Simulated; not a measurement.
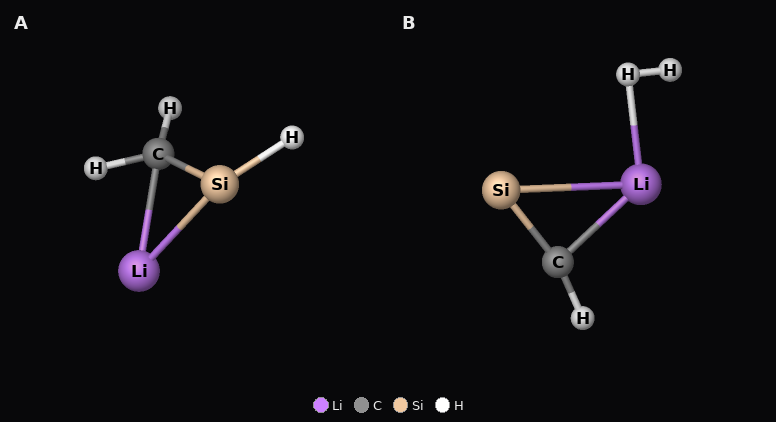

2 stationary structures of one formula. Geometries: PBE-D4/def2-SVP. Electronic energies: PBE-D4/def2-SVP, without zero-point energy. No frequency run is at hand to confirm each as a minimum.

> Which structure is the most stable?

A is lowest (C1); B lies 27.7 kcal/mol above it (Cs).

Of two timed runs behind this (inputs of 6 atoms), the shorter took 16 s of wall time and the longer 18 s, on 2 threads of Arm Neoverse V2. The hosts were shared, and the program was a development build.
